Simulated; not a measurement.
# Simulated STM of Cu(111)-(2x2)-Te, top site

What would an STM show on Cu(111)-(2x2)-Te, top site at several biases?

Calculated with an electronic-structure code; plane-wave DFT, PBEsol, built-in PAW, in the first sound run; inputs show where later runs differ.

### 1. The starting structure

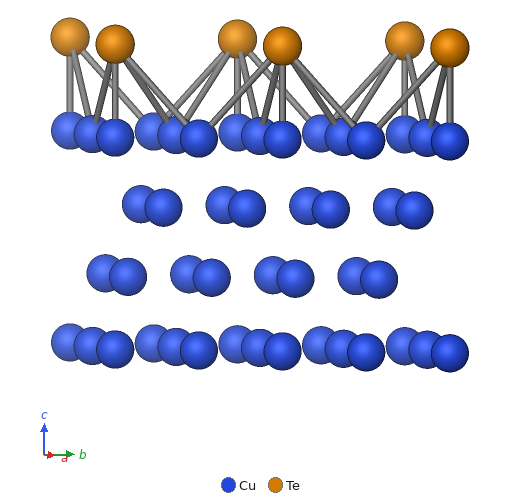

The starting structure, seen from the side, with the c axis up (copper blue, tellurium orange). 1×2×1 cells are drawn. Some periodic images of atoms are drawn too.

The cell holds 17 atoms: 16 Cu and 1 Te. Its edges and angles: a = 5.105 Å, b = 5.105 Å, c = 26.006 Å, α = 90.0°, β = 90.0°, γ = 60.0°. Vacuum lies along c.

### 2. Relaxation

The structure is relaxed first, because levels and dipoles at a surface follow the positions of the outer atoms.

input.yaml reads:

```yaml
crystal:
  lattice:
    - [5.1053109602, 0.0, 0.0]
    - [2.5526554801, 4.4213289857, 0.0]
    - [0.0, 0.0, 26.0061739527]
  atoms:
    - { symbol: Cu, position: [0.0, 0.0, 0.3268454643] }
    - { symbol: Cu, position: [0.0, 0.5, 0.3268454643] }
    - { symbol: Cu, position: [0.5, 0.0, 0.3268454643] }
    - { symbol: Cu, position: [0.5, 0.5, 0.3268454643] }
    - { symbol: Cu, position: [0.16666667, 0.16666667, 0.4069892977] }
    - { symbol: Cu, position: [0.16666667, 0.66666667, 0.4069892977] }
    - { symbol: Cu, position: [0.66666667, 0.16666667, 0.4069892977] }
    - { symbol: Cu, position: [0.66666667, 0.66666667, 0.4069892977] }
    - { symbol: Cu, position: [0.33333333, 0.33333333, 0.487133131] }
    - { symbol: Cu, position: [0.33333333, 0.83333333, 0.487133131] }
    - { symbol: Cu, position: [0.83333333, 0.33333333, 0.487133131] }
    - { symbol: Cu, position: [0.83333333, 0.83333333, 0.487133131] }
    - { symbol: Cu, position: [0.0, 0.0, 0.5672769644] }
    - { symbol: Cu, position: [0.0, 0.5, 0.5672769644] }
    - { symbol: Cu, position: [0.5, 0.0, 0.5672769644] }
    - { symbol: Cu, position: [0.5, 0.5, 0.5672769644] }
    - { symbol: Te, position: [0.0, 0.0, 0.6731545357] }
kpoints:
  mp_grid: { grid: [6, 6, 1] }
hamiltonian:
  xc: pbesol
scf:
  occupations: { method: fermi_dirac, width: 0.1 }
  convergence: { dr2_threshold: 1.0e-08 }
efield:
  axis: 3
  dipole_correction: true
  ramp_position: 0.97
  ramp_width: 0.06
relax:
  f_tol: 0.015
  max_steps: 90
  constraints: [{ sites: [0, 1, 2, 3, 4, 5, 6, 7] }]
output:
  write_potential: true
  write_density: true
  volumetric_format: npy
```

Command:

```sh
$ dft run input.yaml --threads 4 --pin off --max-ram 12288MiB --backend cpu --events-out ev --progress --plain --runs-dir out
```

Numbers of over 12 decimals in the logs are rounded to 6 here.

Output:

```text
Engine: dft, aarch64-unknown-linux-gnu
Pseudopotentials: kind: paw
Pseudopotential: Cu, paw, valence charge 19, recommended cutoff 420 eV (normal), Cu.paw
Pseudopotential: Te, paw, valence charge 16, recommended cutoff 420 eV (normal), Te.paw
Functional definition: PBEsol
  exchange = pbesol_x
  correlation = pbesol_c
Crystal: 17 atoms, lattice volume = 587.018 Å³
Basis set: ecut = 420 eV, 11553 PW (Γ), exchange–correlation on 72×72×360 points (8 copies of the dense FFT grid, shifted against one another)
Bands: 192, of which v1, the nominal top of the filled ones, is band 160 counted from 1 (159 counted from 0)
Symmetry: 6 space group operations
Space group: P3m1 (ITA 156), of the structure as read, at distance tolerance 8.4e-5 Å
k-points: 7 of 36 (time reversal used)
Non-local potential: Cu, projectors of the file, l = 0: 3, l = 1: 2, l = 2: 3, l = 3: 1
Non-local potential: Te, projectors of the file, l = 0: 2, l = 1: 2, l = 2: 2, l = 3: 2
PAW form: soft (Blöchl's): semilocal exchange-correlation on the pseudo side does not see the compensation charge
PAW frozen core: Cu, regenerated for the run's functional, and the local potential with it (the file was generated under x = pbe(κ = 0.804, μ = 0.219515), c = pbe(β = 0.066725))
PAW frozen core: Te, regenerated for the run's functional, and the local potential with it (the file was generated under x = pbe(κ = 0.804, μ = 0.219515), c = pbe(β = 0.066725))
PAW one-centre angular grid: Cu, 590 points (default); XC on 64 Gauss nodes
PAW one-centre angular grid: Te, 590 points (default); XC on 64 Gauss nodes
Initial density: superposition of atomic densities (neutral atoms: chi_scale 0, normalization atom), corrected by the library's trained network
Initial wavefunctions: pseudopotential atomic-orbital guess
Functional: x = pbesol(κ = 0.804, μ = 0.123457), c = pbesol(β = 0.046)
SCF iter   1: F=—  HF=-112316.888122 eV  |F-HF|=—  |Δ(HF+E_count)|=         —  Δρ=1.26e-2  dr2=7.79e-1  ethr=1.77e-3  p=-0.056 e·Å  D=-1.71e-2 V/Å  ΔV_dip=0.44 eV  dr2_dipole=9.02e-2  V_vac-E_F(+/−)=5.32/4.88 eV  ⟨swp⟩=6.6  Hψ=5321  notcnv=0  defer=110
efield: sawtooth ramp at fractional position 0.9700 (set: `efield.ramp_position`, or a place that a band, a saddle search or an elastic batch's reference lends), width 0.0600; the density the first Hamiltonian is built on has a dipole p = -0.056 e·Å; the dipole correction subtracts the counter field D = -1.71e-2 V/Å, which shifts the + side's vacuum level by +0.44 eV against the − side's; the planar-averaged density in the ramp window peaks in size at 5.5e-5 e/Å³
preconditioner: auto → LDOS  [metal: Δε(μ)=0.033 eV  Ē_g=8.125 eV  σ=0.100 eV  W_gap=0.08  n_scr=128 (ndim 8)  ℏωp=20.7 eV  f_vac=0.582  D(μ)=8.98/eV (n_scr^D=54)  β→1.0]
SCF iter   2: F=—  HF=-112317.633888 eV  |F-HF|=—  |Δ(HF+E_count)|=   7.46e-1  Δρ=3.21e-2  dr2=3.28e0  ethr=2.43e-4  p=-0.041 e·Å  D=-1.25e-2 V/Å  ΔV_dip=0.32 eV  dr2_dipole=3.57e-3  V_vac-E_F(+/−)=5.41/5.08 eV  ⟨swp⟩=3.0  Hψ=3266  notcnv=0  defer=124  recentre
SCF iter   3: F=—  HF=-112316.802770 eV  |F-HF|=—  |Δ(HF+E_count)|=   8.31e-1  Δρ=3.82e-3  dr2=7.95e-2  ethr=2.43e-4  p=-0.055 e·Å  D=-1.68e-2 V/Å  ΔV_dip=0.44 eV  dr2_dipole=1.02e-2  V_vac-E_F(+/−)=5.36/4.93 eV  ⟨swp⟩=2.6  Hψ=2726  notcnv=0  defer=126
SCF iter   4: F=—  HF=-112316.792109 eV  |F-HF|=—  |Δ(HF+E_count)|=   1.07e-2  Δρ=6.02e-4  dr2=5.23e-3  ethr=2.48e-5  p=-0.055 e·Å  D=-1.70e-2 V/Å  ΔV_dip=0.44 eV  dr2_dipole=7.66e-4  V_vac-E_F(+/−)=5.39/4.94 eV  ⟨swp⟩=2.1  Hψ=2119  notcnv=0  defer=126
SCF iter   5: F=—  HF=-112316.791952 eV  |F-HF|=—  |Δ(HF+E_count)|=   1.57e-4  Δρ=4.29e-4  dr2=1.47e-3  ethr=1.63e-6  p=-0.055 e·Å  D=-1.69e-2 V/Å  ΔV_dip=0.44 eV  dr2_dipole=1.58e-6  V_vac-E_F(+/−)=5.40/4.96 eV  ⟨swp⟩=2.1  Hψ=1834  notcnv=0  defer=126
SCF iter   6: F=—  HF=-112316.791941 eV  |F-HF|=—  |Δ(HF+E_count)|=   1.11e-5  Δρ=8.17e-5  dr2=2.67e-4  ethr=4.59e-7  p=-0.055 e·Å  D=-1.68e-2 V/Å  ΔV_dip=0.44 eV  dr2_dipole=8.85e-6  V_vac-E_F(+/−)=5.40/4.96 eV  ⟨swp⟩=2.0  Hψ=1697  notcnv=0  defer=126
SCF iter   7: F=—  HF=-112316.791992 eV  |F-HF|=—  |Δ(HF+E_count)|=   5.09e-5  Δρ=1.03e-4  dr2=1.13e-4  ethr=8.34e-8  p=-0.054 e·Å  D=-1.66e-2 V/Å  ΔV_dip=0.43 eV  dr2_dipole=4.53e-5  V_vac-E_F(+/−)=5.40/4.97 eV  ⟨swp⟩=2.0  Hψ=1818  notcnv=0  defer=126
SCF iter   8: F=—  HF=-112316.792025 eV  |F-HF|=—  |Δ(HF+E_count)|=   3.33e-5  Δρ=4.14e-5  dr2=3.58e-5  ethr=3.53e-8  p=-0.054 e·Å  D=-1.66e-2 V/Å  ΔV_dip=0.43 eV  dr2_dipole=1.68e-5  V_vac-E_F(+/−)=5.40/4.97 eV  ⟨swp⟩=1.7  Hψ=1323  notcnv=0  defer=126
SCF iter   9: F=—  HF=-112316.791988 eV  |F-HF|=—  |Δ(HF+E_count)|=   3.75e-5  Δρ=4.40e-5  dr2=1.09e-5  ethr=1.12e-8  p=-0.054 e·Å  D=-1.65e-2 V/Å  ΔV_dip=0.43 eV  dr2_dipole=6.94e-7  V_vac-E_F(+/−)=5.41/4.98 eV  ⟨swp⟩=2.0  Hψ=1855  notcnv=0  defer=126
SCF iter  10: F=—  HF=-112316.791810 eV  |F-HF|=—  |Δ(HF+E_count)|=   1.78e-4  Δρ=3.03e-5  dr2=3.54e-6  ethr=3.42e-9  p=-0.054 e·Å  D=-1.65e-2 V/Å  ΔV_dip=0.43 eV  dr2_dipole=2.87e-8  V_vac-E_F(+/−)=5.41/4.98 eV  ⟨swp⟩=2.0  Hψ=1903  notcnv=0  defer=126
SCF iter  11: F=—  HF=-112316.791809 eV  |F-HF|=—  |Δ(HF+E_count)|=   4.48e-7  Δρ=5.15e-6  dr2=2.00e-7  ethr=1.11e-9  p=-0.054 e·Å  D=-1.65e-2 V/Å  ΔV_dip=0.43 eV  dr2_dipole=9.13e-9  V_vac-E_F(+/−)=5.41/4.98 eV  ⟨swp⟩=2.1  Hψ=1811  notcnv=0  defer=126
SCF iter  12: F=—  HF=-112316.791809 eV  |F-HF|=—  |Δ(HF+E_count)|=   1.60e-7  Δρ=3.19e-6  dr2=6.87e-8  ethr=6.26e-11  p=-0.054 e·Å  D=-1.65e-2 V/Å  ΔV_dip=0.43 eV  dr2_dipole=6.78e-11  V_vac-E_F(+/−)=5.41/4.98 eV  ⟨swp⟩=2.0  Hψ=2098  notcnv=0  defer=126
SCF iter  13: F=—  HF=-112316.791809 eV  |F-HF|=—  |Δ(HF+E_count)|=   1.16e-7  Δρ=1.63e-6  dr2=2.88e-8  ethr=2.15e-11  p=-0.054 e·Å  D=-1.65e-2 V/Å  ΔV_dip=0.43 eV  dr2_dipole=3.91e-10  V_vac-E_F(+/−)=5.41/4.98 eV  ⟨swp⟩=2.0  Hψ=1881  notcnv=0  defer=126
SCF iter  14: F=—  HF=-112316.791809 eV  |F-HF|=—  |Δ(HF+E_count)|=   7.23e-8  Δρ=1.69e-6  dr2=1.44e-8  ethr=8.99e-12  p=-0.054 e·Å  D=-1.65e-2 V/Å  ΔV_dip=0.43 eV  dr2_dipole=3.21e-10  V_vac-E_F(+/−)=5.41/4.98 eV  ⟨swp⟩=2.0  Hψ=1948  notcnv=0  defer=126
SCF iter  15: F=-112316.791809 eV  HF=-112316.791809 eV  |F-HF|=2.40e-8  |Δ(HF+E_count)|=   6.59e-9  Δρ=4.70e-7  dr2=1.24e-9  ethr=3.13e-12  p=-0.054 e·Å  D=-1.65e-2 V/Å  ΔV_dip=0.43 eV  dr2_dipole=4.17e-11  V_vac-E_F(+/−)=5.41/4.98 eV  ⟨swp⟩=8.6  Hψ=8218  notcnv=0
SCF 1 converged in 15 iterations: F = -112316.791809 eV  dr2 = 1.24e-9
[...]
relax step   6: F+E_penalty+E_count = -112317.80818701 eV  Δ(F+E_penalty+E_count) = -3.273e-3 eV  max|allowed force component| = 2.611e-2 eV/Å  Δτ_max = 0.0225 Å  (11 SCF iters, accepted)
SCF iter   1: F=—  HF=-112317.808564 eV  |F-HF|=—  |Δ(HF+E_count)|=         —  Δρ=2.15e-4  dr2=1.49e-4  ethr=4.23e-7  p=0.005 e·Å  D=1.69e-3 V/Å  ΔV_dip=-0.04 eV  dr2_dipole=3.88e-6  V_vac-E_F(+/−)=4.89/4.93 eV  ⟨swp⟩=3.0  Hψ=2409  notcnv=0  defer=128
efield: sawtooth ramp at fractional position 0.9700 (set: `efield.ramp_position`, or a place that a band, a saddle search or an elastic batch's reference lends), width 0.0600; the density the first Hamiltonian is built on has a dipole p = 0.005 e·Å; the dipole correction subtracts the counter field D = 1.69e-3 V/Å, which shifts the + side's vacuum level by -0.04 eV against the − side's; the planar-averaged density in the ramp window peaks in size at 2.4e-5 e/Å³
preconditioner: auto → LDOS  [metal: Δε(μ)=0.024 eV  Ē_g=8.356 eV  σ=0.100 eV  W_gap=0.06  n_scr=128 (ndim 8)  ℏωp=20.7 eV  f_vac=0.596  D(μ)=6.97/eV (n_scr^D=30)  β→1.0]
SCF iter   2: F=—  HF=-112317.808521 eV  |F-HF|=—  |Δ(HF+E_count)|=   4.33e-5  Δρ=6.90e-5  dr2=3.73e-5  ethr=4.65e-8  p=0.005 e·Å  D=1.69e-3 V/Å  ΔV_dip=-0.04 eV  dr2_dipole=4.44e-6  V_vac-E_F(+/−)=4.89/4.93 eV  ⟨swp⟩=2.4  Hψ=2612  notcnv=0  defer=128
SCF iter   3: F=—  HF=-112317.808497 eV  |F-HF|=—  |Δ(HF+E_count)|=   2.41e-5  Δρ=5.33e-5  dr2=1.01e-5  ethr=1.16e-8  p=0.005 e·Å  D=1.69e-3 V/Å  ΔV_dip=-0.04 eV  dr2_dipole=2.50e-8  V_vac-E_F(+/−)=4.89/4.93 eV  ⟨swp⟩=3.0  Hψ=2664  notcnv=0  defer=128
SCF iter   4: F=—  HF=-112317.808311 eV  |F-HF|=—  |Δ(HF+E_count)|=   1.86e-4  Δρ=2.77e-5  dr2=2.66e-6  ethr=3.16e-9  p=0.005 e·Å  D=1.68e-3 V/Å  ΔV_dip=-0.04 eV  dr2_dipole=7.10e-9  V_vac-E_F(+/−)=4.89/4.93 eV  ⟨swp⟩=2.6  Hψ=2435  notcnv=0  defer=128
SCF iter   5: F=—  HF=-112317.808311 eV  |F-HF|=—  |Δ(HF+E_count)|=   2.06e-7  Δρ=8.01e-6  dr2=2.63e-7  ethr=8.31e-10  p=0.005 e·Å  D=1.69e-3 V/Å  ΔV_dip=-0.04 eV  dr2_dipole=3.88e-9  V_vac-E_F(+/−)=4.89/4.93 eV  ⟨swp⟩=2.3  Hψ=1838  notcnv=0  defer=128
SCF iter   6: F=—  HF=-112317.808311 eV  |F-HF|=—  |Δ(HF+E_count)|=   6.41e-8  Δρ=2.04e-6  dr2=2.61e-8  ethr=8.21e-11  p=0.005 e·Å  D=1.69e-3 V/Å  ΔV_dip=-0.04 eV  dr2_dipole=2.47e-10  V_vac-E_F(+/−)=4.89/4.93 eV  ⟨swp⟩=2.0  Hψ=2016  notcnv=0  defer=128
SCF iter   7: F=-112317.808311 eV  HF=-112317.808311 eV  |F-HF|=2.89e-8  |Δ(HF+E_count)|=   7.48e-8  Δρ=1.04e-6  dr2=7.32e-9  ethr=3.13e-12  p=0.005 e·Å  D=1.69e-3 V/Å  ΔV_dip=-0.04 eV  dr2_dipole=2.54e-11  V_vac-E_F(+/−)=4.89/4.93 eV  ⟨swp⟩=9.1  Hψ=9196  notcnv=0
SCF 7 converged in 7 iterations: F = -112317.808311 eV  dr2 = 7.32e-9
relax step   7: F+E_penalty+E_count = -112317.80831075 eV  Δ(F+E_penalty+E_count) = -1.237e-4 eV  max|allowed force component| = 8.952e-4 eV/Å  Δτ_max = 0.0037 Å  (7 SCF iters, accepted)
NSCF: frozen V_eff on 7 k-points
the band table was solved once a step of the walk had ended and its energy, with any forces and stress, was formed, with the checks that follow a solve (6341 applications of the Hamiltonian). They found nothing against the state; the energy, forces and stress were not computed again (output.eigenvalues in the input reference)
WARN: The output density's exchange-correlation potential varies sharply where the density is thin. Do not read a vacuum level from v_tot or v_xc, or from such a field of the output density. On a cell that repeats whose density bears no net charge and no dipole along the vacuum's axis use v_es (v_loc + v_h of the components); under efield.dipole_correction with no amplitude use v_es + v_field, which holds any externa [...]
SCF converged after 7 iterations
Free energy (F): -112317.808311 eV
Harris-Foulkes:  -112317.808311 eV  (|F-HF|=2.89e-8)
Internal energy: -112317.589687 eV  (E = F + TS)
E sigma→0 (E₀):  -112317.698999 eV
Entropy (-TS):   -0.218623 eV (-12.860 meV/atom)
Fermi energy:    2.773764 eV
Dipole field:    D = 0.001690 V/Å  (p = 0.005484 e·Å, saw-weighted, corrected)
Work function:   Φ+ = 4.8889 eV   Φ− = 4.9329 eV
Levels:          The Fermi level and band energies are counted from a zero that moves with the ramp; work functions are not
--- Per-component energies (eV) ---
  E_band       = -10290.809755
  E_kinetic    = 4979.161270
  E_local      = -854678.042600  (includes V_loc(G=0)·N_el)
  E_nonlocal   = 5976.419385
  E_hartree    = 421486.646139
  E_xc         = -1539.105918
  E_vxc        = -1938.720398  (∫ρ·V_xc dr)
  E_paw        = -30623.543867  (= ΣΔE_a)
  E_vpaw       = -7603.505972  (= ΣTr[D̂ρ^β])
  E_aug_tail   = 0.003796  (compensation charges beyond the density's cutoff)
  E_efield     = 0.000005  (sawtooth field / dipole correction)
  E_vefield    = 0.624837  (∫n·V_field dr)
  E_ewald      = 342077.198053
  E_core_change = 3.674050  (= ΣΔE_core)
  E_smearing   = -0.218623  (= −TS)
  E_closure    = -0.000000  (closes the sum)
  Σ components = -112317.808311   (vs F -112317.808311, Δ=0.00e0)
--- Forces (eV/Å), atoms counted from 1 ---
  atom   1  Cu     0.00000000     0.00000000     0.27987436
  atom   2  Cu    -0.02119689     0.01223803     0.29613606
  atom   3  Cu     0.00000000    -0.02447606     0.29613606
  atom   4  Cu     0.02119689     0.01223803     0.29613606
  atom   5  Cu     0.06028422     0.03480511    -0.20609989
  atom   6  Cu    -0.00000000    -0.06961022    -0.20609989
  atom   7  Cu    -0.06028422     0.03480511    -0.20609989
  atom   8  Cu    -0.00000000     0.00000000    -0.54916756
  atom   9  Cu    -0.00000000    -0.00000000     0.00089519
  atom  10  Cu     0.00035645    -0.00020580    -0.00007265
  atom  11  Cu     0.00000000     0.00041159    -0.00007265
  atom  12  Cu    -0.00035645    -0.00020580    -0.00007265
  atom  13  Cu    -0.00000000    -0.00000000    -0.00041239
  atom  14  Cu     0.00071567    -0.00041319    -0.00041276
  atom  15  Cu     0.00000000     0.00082638    -0.00041276
  atom  16  Cu    -0.00071567    -0.00041319    -0.00041276
  atom  17  Te     0.00000000     0.00000000     0.00020746
  max |Σ_I F_I| component: 4.93e-5 eV/Å
--- Band table (eV; the first three rows and the last of 7) ---
  k-point 0: bands = [... 156 lower, 2.2155, 2.5245, 2.7941, 2.7941, 3.5222, 3.7345, 3.7345, 3.9623, ... 28 higher]
  k-point 1: bands = [... 156 lower, 1.8702, 2.3937, 2.6264, 2.7399, 2.7696, 3.2495, 3.5348, 3.8631, ... 28 higher]
  k-point 2: bands = [... 156 lower, 1.9717, 2.0580, 2.5860, 2.7102, 2.9307, 3.2800, 3.4994, 3.6616, ... 28 higher]
  k-point 6: bands = [... 156 lower, 1.6286, 1.6616, 1.6799, 2.6860, 2.6975, 3.2144, 4.6848, 4.6995, ... 28 higher]
--- Relaxed structure (7 steps of the walk, 7 accepted, 0 SCFs on fresh bases) ---
  F+E_penalty+E_count = -112317.80831075 eV   max|allowed force component| = 8.952e-4 eV/Å
  atoms:
    - { symbol: Cu, position: [0.0, 0.0, 0.3268454643] }
    - { symbol: Cu, position: [2.7755575615628914e-17, 0.500000, 0.3268454643] }
    - { symbol: Cu, position: [0.500000, 0.0, 0.3268454643] }
    - { symbol: Cu, position: [0.5, 0.500000, 0.3268454643] }
    - { symbol: Cu, position: [0.166667, 0.166667, 0.4069892977] }
    - { symbol: Cu, position: [0.166667, 0.666667, 0.4069892977] }
    - { symbol: Cu, position: [0.666667, 0.166667, 0.4069892977] }
    - { symbol: Cu, position: [0.666667, 0.666667, 0.4069892977] }
    - { symbol: Cu, position: [0.333333, 0.333333, 0.487285] }
    - { symbol: Cu, position: [0.341934, 0.829033, 0.484100] }
    - { symbol: Cu, position: [0.829033, 0.341934, 0.484100] }
    - { symbol: Cu, position: [0.829033, 0.829033, 0.484100] }
    - { symbol: Cu, position: [-2.4381920817532046e-18, 0, 0.554343] }
    - { symbol: Cu, position: [-0.00165064, 0.500825, 0.567055] }
    - { symbol: Cu, position: [0.500825, -0.00165064, 0.567055] }
    - { symbol: Cu, position: [0.500825, 0.500825, 0.567055] }
    - { symbol: Te, position: [-5.439124969878394e-18, 0, 0.644302] }
```

Run time: 4.1 min. Hardware: 4 threads of Arm Neoverse V1, shared host; peak memory 2.6 GiB; 16 min of CPU time.

The steps of the relaxation:

```csv
step,energy less that of the first step (eV),largest force component (eV/Å)
1,0.0000,2.4435
2,-0.4507,2.1145
3,-0.7586,0.7006
4,-0.9297,0.8956
5,-1.0131,0.1181
6,-1.0164,0.0261
7,-1.0165,0.0009
```

Forces are held to the 6 operations that the run works with; a distortion that breaks them can't arise in this run.

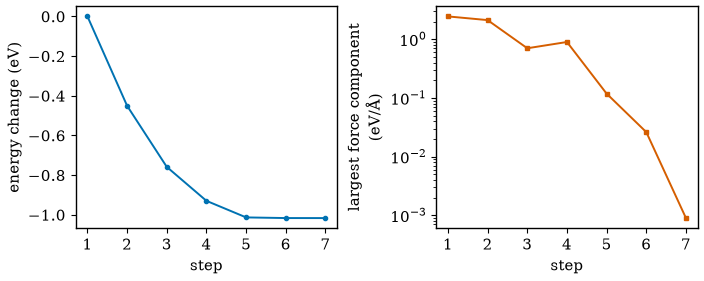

Energy and largest force along the relaxation.

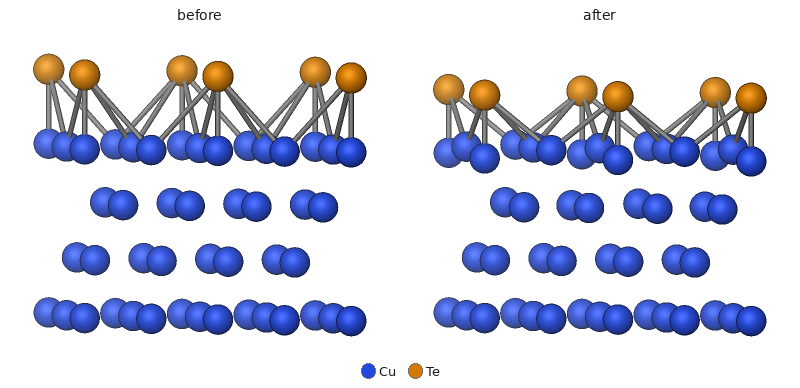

Before and after, at one scale.

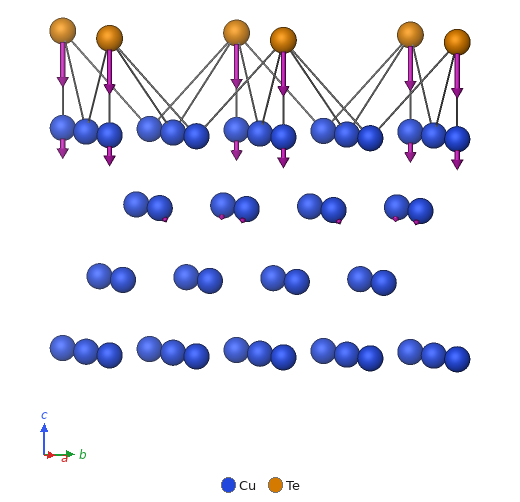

Displacements in the relaxation, exaggerated; the longest in the cell stands for 0.75 Å. 1×2×1 cells are drawn. Some periodic images of atoms are drawn too.

The atoms that moved most (Å):

```csv
atom,dx,dy,dz,length
Te17,0.000,0.000,-0.750,0.750
Cu13,0.000,0.000,-0.336,0.336
Cu11,0.000,0.038,-0.079,0.088
Cu10,0.033,-0.019,-0.079,0.088
Cu12,-0.033,-0.019,-0.079,0.088
Cu14,-0.006,0.004,-0.006,0.009
Cu15,0.000,-0.007,-0.006,0.009
Cu16,0.006,0.004,-0.006,0.009
```

This step gave:

| Quantity | Value |
| --- | --- |
| energy at zero smearing | -112317.6990 eV |
| work function, upper face | 4.889 eV |
| work function, lower face | 4.933 eV |
| dipole along the normal | 0.005484 e·Å |
| step between the vacuum levels | -0.04397 eV |

The relaxation took 7 steps and lowered the energy by 1.0 eV; the largest force on the free atoms ends at 8.9e-4 eV/Å.

The work function of the upper face is 4.89 eV.

(Part 1 of 3 ends here.)

[Logs are printed without paths, hosts, clocks, repeated set-up lines and the standing remarks that a program may print on its own settings, such as how far it seeks lower states.]

[Hosts, paths, dates, database ids (printed as entryN), source tags and the programs' standing remarks are cut or masked in the printed files.]
